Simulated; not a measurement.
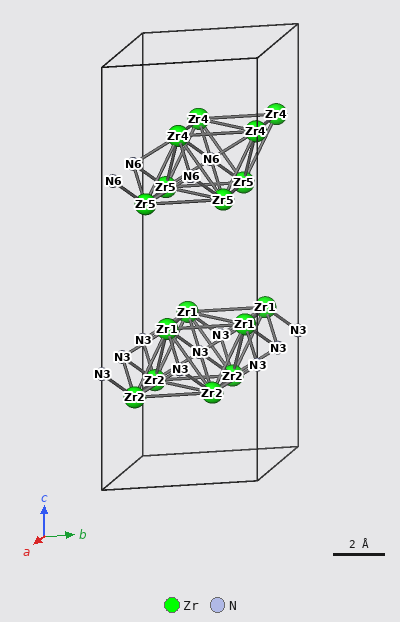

*The input geometry (ball-and-stick view of the 2 × 2 repeat of the cell, with the vacuum cut short, seen slightly off an axis; atoms are numbered from 1 in the order of the input). An atom can appear more than once, as a periodic image.*

Near neighbours in the periodic cell (some may lie outside the picture): Zr has 3 N at 2.24 Å and 9 Zr at 3.11 to 3.22 Å; N has 6 Zr at 2.24 Å.

# Run report: Zr2N, single-point calculation

The run: single-point calculation of Zr2N (slab, 6 atoms in the cell). Method and program: DFT PBE+D3(BJ), scalar-relativistic, plane waves, PAW, PAW set soft_1, no spin polarisation.

Figures and captions count atoms from 1; the log counts them from 0 in places.

**Input**
```yaml
crystal:
  lattice:
    - [3.2174032579, 0.0, 0.0]
    - [-1.6087016289, 2.7863529556, 0.0]
    - [0.0, 0.0, 22.4910057656]
  atoms:
    - { symbol: Zr, position: [0.3333333333, 0.6666666667, 0.3110355738] }
    - { symbol: Zr, position: [0.6666666667, 0.3333333333, 0.2000799807] }
    - { symbol: "N", position: [0.0, 0.0, 0.2555577772] }
    - { symbol: Zr, position: [0.2222222222, 0.7777777778, 0.6576409219] }
    - { symbol: Zr, position: [0.5555555556, 0.4444444444, 0.5466853288] }
    - { symbol: "N", position: [-0.1111111111, 0.1111111111, 0.6021631254] }
basis:
  ecutwfc: 420
kpoints:
  mp_grid: { grid: [12, 12, 1] }
hamiltonian:
  xc: pbe
  pseudopotentials: { kind: paw, paw: { folder: soft_1 } }
  dispersion: d3bj
scf:
  occupations: { method: gaussian, width: 0.1 }
output:
  forces: true
  eigenvalues: true
  write_density: true
  write_potential: true
  elf: true
  volumetric_format: npy
efield:
  axis: 3
  dipole_correction: true
  ramp_width: 0.04
```

Launch command:
```bash
dft run input.yaml --threads 1 --pin off --max-ram 3072MiB --backend cpu --events-out ev --progress --plain --runs-dir out
```

**Output**
```
Engine: dft, aarch64-unknown-linux-gnu
Pseudopotentials: kind: paw
Pseudopotential: Zr, paw, valence charge 12, recommended cutoff 420 eV (normal), [file]
Pseudopotential: N, paw, valence charge 5, recommended cutoff 420 eV (normal), [file]
Functional definition: PBE
  parameter kappa = 0.804
  parameter beta = 0.06672455060314922
  exchange = pbe_x(kappa = kappa, mu = beta*pi^2/3)
  correlation = pbe_c(beta = beta)
Crystal: 6 atoms, lattice volume = 201.628 Å³
Basis set: ecut = 420 eV, 3987 PW (Γ), exchange–correlation on 48×48×320 points (8 copies of the dense FFT grid, shifted against one another)
Bands: 35, of which v1, the nominal top of the filled ones, is band 29 counted from 1 (28 counted from 0)
Symmetry: 2 space group operations
k-points: 43 of 144 (time reversal used)
Non-local potential: Zr, projectors of the file, l = 0: 3, l = 1: 2, l = 2: 2, l = 3: 1
Non-local potential: N, projectors of the file, l = 0: 2, l = 1: 2, l = 2: 1
PAW form: soft (Blöchl's): semilocal exchange-correlation on the pseudo side does not see the compensation charge
PAW one-centre angular grid: Zr, 590 points (default); XC on 64 Gauss nodes
PAW one-centre angular grid: N, 110 points (default); XC on 64 Gauss nodes
Initial density: superposition of atomic densities (neutral atoms: chi_scale 0, normalization atom)
Initial wavefunctions: pseudopotential atomic-orbital guess
Functional: x = pbe(κ = 0.804, μ = 0.2195149727645171), c = pbe(β = 0.06672455060314922)
SCF iter   1: F=—  HF=-17515.983877 eV  |F-HF|=—  |Δ(HF+E_count)|=         —  Δρ=8.45e-2  dr2=3.98e1  ethr=3.10e-3  p=-0.000 e·Å  D=-1.23e-6 V/Å  ΔV_dip=0.00 eV  dr2_dipole=3.02e-7  V_vac-E_F(+/−)=7.02/7.02 eV  ⟨swp⟩=6.9  Hψ=7168  notcnv=0
efield: sawtooth ramp at fractional position 0.9089 (placed from the atoms, in the widest stretch of the axis that holds none; the zero of the levels goes with the place), width 0.0400; the density the first Hamiltonian is built on has a dipole p = -0.000 e·Å; the dipole correction subtracts the counter field D = -1.23e-6 V/Å, which shifts the + side's vacuum level by +0.00 eV against the − side's; the planar-averaged density in the ramp window peaks in size at 5.2e-5 e/Å³
preconditioner: auto → LDOS  [metal: Δε(μ)=0.001 eV  Ē_g=6.201 eV  σ=0.100 eV  W_gap=0.01  n_scr=14 (ndim 8)  ℏωp=12.3 eV  f_vac=0.357  D(μ)=6.87/eV (n_scr^D=58)  β→1.0]
SCF iter   2: F=—  HF=-17508.319170 eV  |F-HF|=—  |Δ(HF+E_count)|=    7.66e0  Δρ=3.29e-2  dr2=1.63e0  ethr=3.10e-3  p=0.001 e·Å  D=6.32e-4 V/Å  ΔV_dip=-0.01 eV  dr2_dipole=1.87e-7  V_vac-E_F(+/−)=4.94/4.96 eV  ⟨swp⟩=5.7  Hψ=4087  notcnv=0  defer=31
SCF iter   3: F=—  HF=-17508.378377 eV  |F-HF|=—  |Δ(HF+E_count)|=   5.92e-2  Δρ=9.64e-3  dr2=4.20e-1  ethr=2.80e-3  p=0.000 e·Å  D=6.41e-5 V/Å  ΔV_dip=-0.00 eV  dr2_dipole=2.22e-5  V_vac-E_F(+/−)=4.83/4.83 eV  ⟨swp⟩=3.6  Hψ=3216  notcnv=0  defer=29
SCF iter   4: F=—  HF=-17508.316438 eV  |F-HF|=—  |Δ(HF+E_count)|=   6.19e-2  Δρ=4.66e-3  dr2=4.38e-2  ethr=7.24e-4  p=0.000 e·Å  D=5.97e-5 V/Å  ΔV_dip=-0.00 eV  dr2_dipole=2.20e-4  V_vac-E_F(+/−)=4.63/4.63 eV  ⟨swp⟩=3.4  Hψ=3331  notcnv=0  defer=29
SCF iter   5: F=—  HF=-17508.307623 eV  |F-HF|=—  |Δ(HF+E_count)|=   8.81e-3  Δρ=7.56e-4  dr2=2.27e-3  ethr=7.55e-5  p=0.000 e·Å  D=1.63e-5 V/Å  ΔV_dip=-0.00 eV  dr2_dipole=2.79e-5  V_vac-E_F(+/−)=4.55/4.55 eV  ⟨swp⟩=2.2  Hψ=2262  notcnv=0  defer=28
SCF iter   6: F=—  HF=-17508.308056 eV  |F-HF|=—  |Δ(HF+E_count)|=   4.33e-4  Δρ=3.14e-4  dr2=4.15e-4  ethr=3.91e-6  p=0.000 e·Å  D=1.07e-5 V/Å  ΔV_dip=-0.00 eV  dr2_dipole=2.28e-6  V_vac-E_F(+/−)=4.52/4.52 eV  ⟨swp⟩=2.5  Hψ=2438  notcnv=0  defer=28
SCF iter   7: F=—  HF=-17508.308176 eV  |F-HF|=—  |Δ(HF+E_count)|=   1.20e-4  Δρ=1.66e-4  dr2=1.08e-4  ethr=7.15e-7  p=0.000 e·Å  D=5.08e-6 V/Å  ΔV_dip=-0.00 eV  dr2_dipole=6.51e-7  V_vac-E_F(+/−)=4.50/4.50 eV  ⟨swp⟩=1.9  Hψ=1701  notcnv=0  defer=28
SCF iter   8: F=—  HF=-17508.308190 eV  |F-HF|=—  |Δ(HF+E_count)|=   1.40e-5  Δρ=4.44e-5  dr2=1.51e-5  ethr=1.86e-7  p=0.000 e·Å  D=6.72e-6 V/Å  ΔV_dip=-0.00 eV  dr2_dipole=1.54e-8  V_vac-E_F(+/−)=4.48/4.48 eV  ⟨swp⟩=2.1  Hψ=1835  notcnv=0  defer=28
SCF iter   9: F=—  HF=-17508.308073 eV  |F-HF|=—  |Δ(HF+E_count)|=   1.18e-4  Δρ=2.39e-5  dr2=1.75e-6  ethr=2.60e-8  p=-0.000 e·Å  D=-6.70e-8 V/Å  ΔV_dip=0.00 eV  dr2_dipole=8.90e-8  V_vac-E_F(+/−)=4.48/4.48 eV  ⟨swp⟩=2.1  Hψ=2080  notcnv=0  defer=28
SCF iter  10: F=—  HF=-17508.308073 eV  |F-HF|=—  |Δ(HF+E_count)|=   1.30e-7  Δρ=9.22e-6  dr2=2.24e-7  ethr=3.02e-9  p=0.000 e·Å  D=1.17e-6 V/Å  ΔV_dip=-0.00 eV  dr2_dipole=8.00e-9  V_vac-E_F(+/−)=4.48/4.48 eV  ⟨swp⟩=2.3  Hψ=2065  notcnv=0  defer=28
SCF iter  11: F=-17508.308073 eV  HF=-17508.308073 eV  |F-HF|=3.16e-8  |Δ(HF+E_count)|=   1.21e-8  Δρ=2.43e-6  dr2=3.08e-8  ethr=1.72e-10  p=0.000 e·Å  D=2.40e-9 V/Å  ΔV_dip=-0.00 eV  dr2_dipole=6.14e-11  V_vac-E_F(+/−)=4.48/4.48 eV  ⟨swp⟩=21.6  Hψ=13978  notcnv=0
WARN: efield: at this solve's end the planar-averaged density reaches 4.68e-5 e/Å³ inside the ramp window [0.8644, 0.9933] (bound 1e-5 e/Å³); the window's nearer edge stands 4.65 Å from this solve's nearest atom along the axis. Its work functions, free energy, forces, stress, dipole, levels and responses can be off, and this figure does not tell by how much. A short vacuum, a low `basis.ecutwfc` or `basis.ecutrho_ratio` and negative occupations (`scf.occupations.method`) can put density there. See the manual's quickstart, § The vacuum guard
SCF 1 converged in 11 iterations: F = -17508.308073 eV  dr2 = 3.08e-8
  greatest PAW one-centre occupation: 0.997 electrons in one spin orbital (limit 2), on the Zr atom at site 3 (counted from 0), in its partial waves of l = 0
```

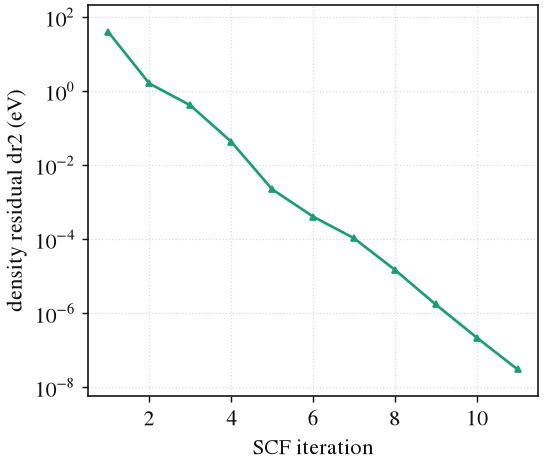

*Convergence of the self-consistent field: density residual dr2 against the SCF iteration.*

The residual falls at every step.

```
WARN: The output density's exchange-correlation potential varies sharply where the density is thin. Do not read a vacuum level from v_tot or v_xc, or from such a field of the output density. On a cell that repeats whose density bears no net charge and no dipole along the vacuum's axis use v_es (v_loc + v_h of the components); under efield.dipole_correction with no amplitude use v_es + v_field, which holds any external_charges[].barrier, or the levels of the report's work_function block, which leave it out; under a non-zero efield.amplitude the vacuum is tilted and has no level; on a cell that repeats and bears such a dipole with no correction it is tilted too, and efield.dipole_correction with no amplitude gives each side of its ramp a level where efield: is served; in a cell that repeats whose density bears a net charge (total_charge, or a fill off its count) it is curved and has none; of a slab under crystal.periodic whose density bears no net charge use v_es, which has a level on each side, short of where the two are joined; of another it falls or rises all the way out and has none; of a slab beside external_charges read slab_vacuum_level instead, which it has where they leave it neutral. The grid or the basis barely resolves most such structure, and the values can differ between equally converged runs; as a rule a tighter scf.convergence.dr2_threshold does not remove it. Where the density itself ripples (under the LDA too) a higher basis.ecutwfc lessens it. The files hold the spikes' plane waves up to the density's cutoff. Files: v_tot_of_output_density and the like, and their columns of v_z.tsv (output.write_potential); v_xc_of_output_density and the like, and their columns of v_comp_z.tsv (output.write_potential_components). Measured: with its Gaussian average of σ = 0.25 Å subtracted twice, the exchange-correlation potential is over 0.1 eV at 4121 of the grid points where the equally averaged density (valence and model cores) is under 1e-3 e/Å³, and 0.858 eV at the most among them, at an averaged density of 4.6e-6 e/Å³. The input density's (outcome.potential() and, of a run that writes arrays, v_tot and v_xc) is over 0.1 eV, so measured, at 2742 points of its own thin density, 0.909 eV at the most. See output.write_potential in the manual, Limitations
SCF converged after 11 iterations
Free energy (F): -17508.308073 eV
Harris-Foulkes:  -17508.308073 eV  (|F-HF|=3.16e-8)
Internal energy: -17508.265911 eV  (E = F + TS)
E sigma→0 (E₀):  -17508.286992 eV
Entropy (-TS):   -0.042162 eV (-7.027 meV/atom)
Fermi energy:    5.243825 eV
Dipole field:    D = -0.000010 V/Å  (p = -0.000012 e·Å, saw-weighted, corrected)
Work function:   Φ+ = 4.4761 eV   Φ− = 4.4763 eV
Levels:          The Fermi level and band energies are counted from a zero that moves with the ramp; work functions are not
Vacuum region:   at the solve's end the planar-averaged density reaches 4.68e-5 e/Å³ inside the ramp window [0.8644, 0.9933] (bound 1e-5 e/Å³)
--- Per-component energies (eV) ---
  E_band       = -875.882787
  E_kinetic    = 1525.014767
  E_local      = -23594.017057  (includes V_loc(G=0)·N_el)
  E_nonlocal   = 367.788687
  E_hartree    = 11062.552381
  E_xc         = -738.325329
  E_vxc        = -882.885568  (∫ρ·V_xc dr)
  E_paw        = -12110.904776  (= ΣΔE_a)
  E_vpaw       = -416.899411  (= ΣTr[D̂ρ^β])
  E_aug_tail   = 0.001608  (compensation charges beyond the density's cutoff)
  E_efield     = 0.000000  (sawtooth field / dipole correction)
  E_vefield    = 0.000000  (∫n·V_field dr)
  E_ewald      = 5981.378958
  E_disp       = -1.755149  (pairwise vdW)
  E_smearing   = -0.042162  (= −TS)
  E_closure    = 0.000000  (closes the sum)
  Σ components = -17508.308073   (vs F -17508.308073, Δ=0.00e0)
--- Forces (eV/Å), atoms counted from 1 ---
  atom   1  Zr    -0.00054057     0.00031210     0.37740513
  atom   2  Zr    -0.00157599     0.00090990    -0.01661349
  atom   3  N      0.00157053    -0.00090674    -0.05411042
  atom   4  Zr     0.00157598    -0.00090989     0.01662530
  atom   5  Zr     0.00054064    -0.00031214    -0.37740872
  atom   6  N     -0.00157058     0.00090678     0.05411214
  max |Σ_I F_I| component: 9.93e-6 eV/Å
--- Band table (eV; the first three rows and the last of 43) ---
  k-point 0: bands = ["-43.9667", "-43.9667", "-43.8468", "-43.8468", "-22.6101", "-22.6099", "-21.7946", "-21.7943", "-21.5938", "-21.5938", "-21.5931", "-21.5931", "-21.5118", "-21.5118", "-21.5115", "-21.5115", "-10.0596", "-10.0592", "-1.2921", "-1.2856", "0.2844", "0.2844", "0.2845", "0.2846", "3.2544", "3.6347", "4.3220", "4.9996", "5.1468", "5.7007", "5.7464", "5.7469", "5.7472", "5.7474", "6.9998"]
  k-point 1: bands = ["-43.9586", "-43.9586", "-43.8421", "-43.8421", "-22.5948", "-22.5945", "-21.8071", "-21.8068", "-21.6429", "-21.6429", "-21.6131", "-21.6131", "-21.5614", "-21.5614", "-21.5166", "-21.5166", "-10.0288", "-10.0284", "-1.1437", "-1.1377", "0.1204", "0.1247", "0.3060", "0.3061", "3.4539", "3.8375", "4.3201", "4.9445", "5.2006", "5.2798", "5.3124", "5.7085", "5.8932", "5.8938", "6.8354"]
  k-point 2: bands = ["-43.9361", "-43.9361", "-43.8294", "-43.8294", "-22.5552", "-22.5550", "-21.8892", "-21.8890", "-21.7331", "-21.7330", "-21.6849", "-21.6849", "-21.6626", "-21.6626", "-21.5344", "-21.5344", "-9.9572", "-9.9570", "-0.7810", "-0.7760", "-0.1888", "-0.1811", "0.3514", "0.3514", "3.7937", "4.1133", "4.2956", "4.5594", "4.5967", "4.8633", "5.5355", "5.9382", "6.2888", "6.2898", "6.6373"]
  k-point 42: bands = ["-43.8340", "-43.8340", "-43.7858", "-43.7858", "-22.5993", "-22.5992", "-22.4124", "-22.4123", "-21.9945", "-21.9945", "-21.8400", "-21.8400", "-21.8214", "-21.8213", "-21.6281", "-21.6281", "-9.8404", "-9.8404", "-0.9980", "-0.9954", "0.2234", "0.2234", "0.3522", "0.3524", "2.7927", "2.7944", "5.4569", "5.5297", "5.6546", "5.7118", "6.7963", "6.8337", "7.3969", "7.5431", "7.8138"]
```

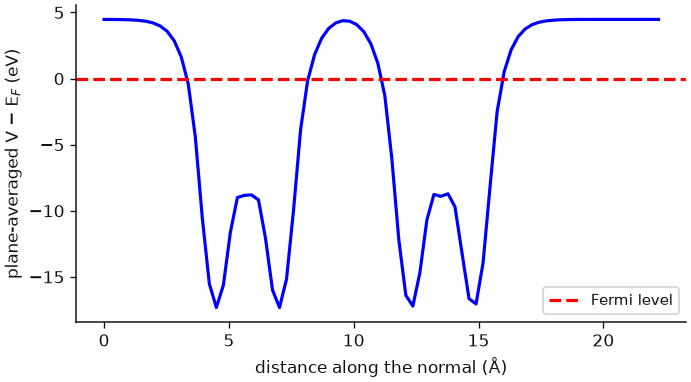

*Plane average of the electrostatic potential energy of an electron across the cell, from the Fermi level.*

The vacuum level lies 4.48 eV above the Fermi level.

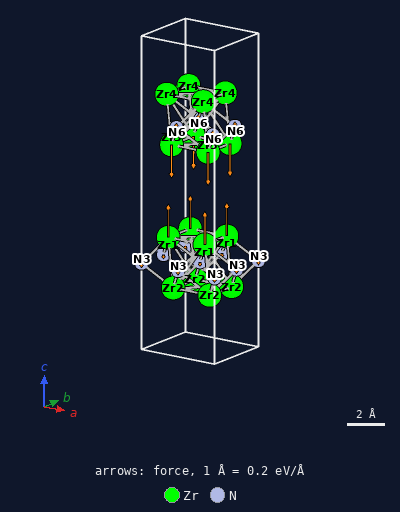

*Forces on the atoms as orange arrows (ball-and-stick view of the 2 × 2 repeat of the cell, with the vacuum cut short, seen slightly off an axis; atoms are numbered from 1 in the order of the input); the smallest are left out.*

The largest act on Zr1, Zr5 (0.38 eV/Å). The geometry is not a stationary point of this energy.

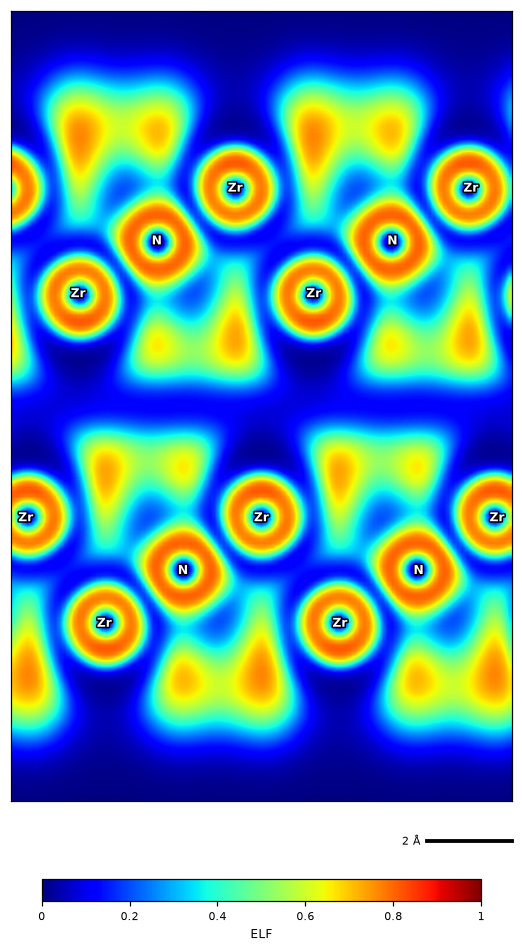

*Electron localisation function on the (110) plane of the calculation cell, a cut from vacuum to vacuum.*

The section cuts through Zr and N sites. Zr–N (2.24 Å): the ELF peaks at about 0.80 in the valence shell of N, 0.6 Å from its nucleus, and drops to about 0.20 between the two atoms; a polar contact without a shared pair, in a metal. Zr–Zr (3.11 Å): the ELF is about 0.15 at the midpoint; no shared electron pair. The strong features right at Zr lie inside the PAW spheres (semicore, d or f shells) and say nothing about bonding. Core electrons are frozen (PAW), so the fields are smoothed inside the atomic spheres.

**Summary**

- outcome: converged
- electrons treated: 58
- free energy: −17508.3081 eV
- work function, top face: 4.48 eV
- work function, bottom face: 4.48 eV
- Fermi energy: 5.244 eV
- gap on the k-point mesh: none (metallic)
- work function (upper face): 4.48 eV
- largest force (length of the vector): 0.377 eV/Å
- hardware: 1 thread of Arm Neoverse V2, 24 GiB of memory available, shared host
- wall time: 34 s
- peak memory: 0.5 GiB

**Notes**

The program warns: the density in the vacuum is higher than it should be, so vacuum levels may be off; the exchange-correlation potential is rough where the density is thin.
